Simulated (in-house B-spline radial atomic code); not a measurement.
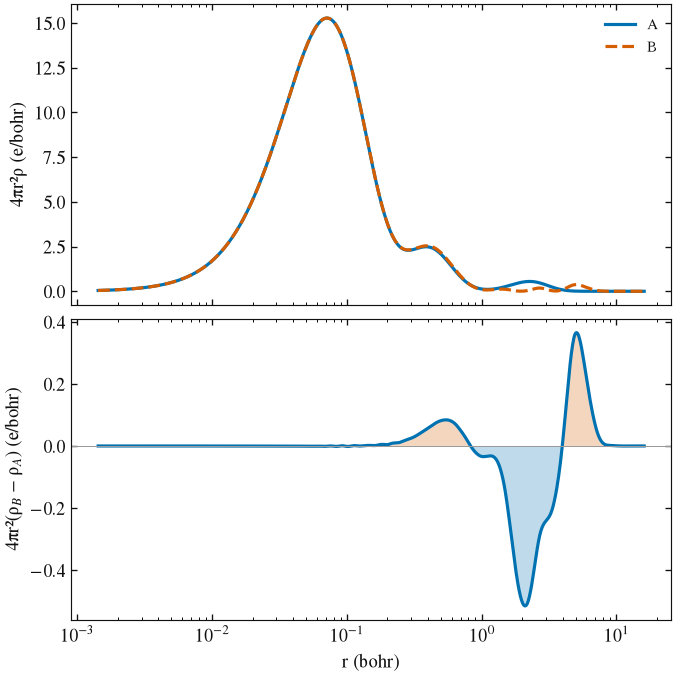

The silicon ion Si¹⁰⁺ was computed in two configurations: [He] 2s1 5g1 (open shells shared over both j by 2j + 1); [He] 2s1 6d1 (open shells shared over both j by 2j + 1). Method: Dirac-Hartree-Fock, average of configuration, Fermi nucleus, basis-set limit; computed with an in-house B-spline radial code.

The plot shows both radial densities and the radial density of run B less that of run A; on the logarithmic r axis, areas aren't charges.

Question: Which run is A and which is B? Where does the charge move?

Answer: A is [He] 2s1 5g1 (open shells shared over both j by 2j + 1); B is [He] 2s1 6d1 (open shells shared over both j by 2j + 1). B holds 0.74 electrons more than A where the difference is positive (most at r = 5.0 bohr) and 0.74 electrons fewer where it is negative (most at r = 2.1 bohr), with no net change. The energy of B less that of A is 19.8 eV.

Timing: of two timed runs behind this, the shorter took 0.54 s of wall time and the longer 0.55 s, on one thread (processor not recorded).
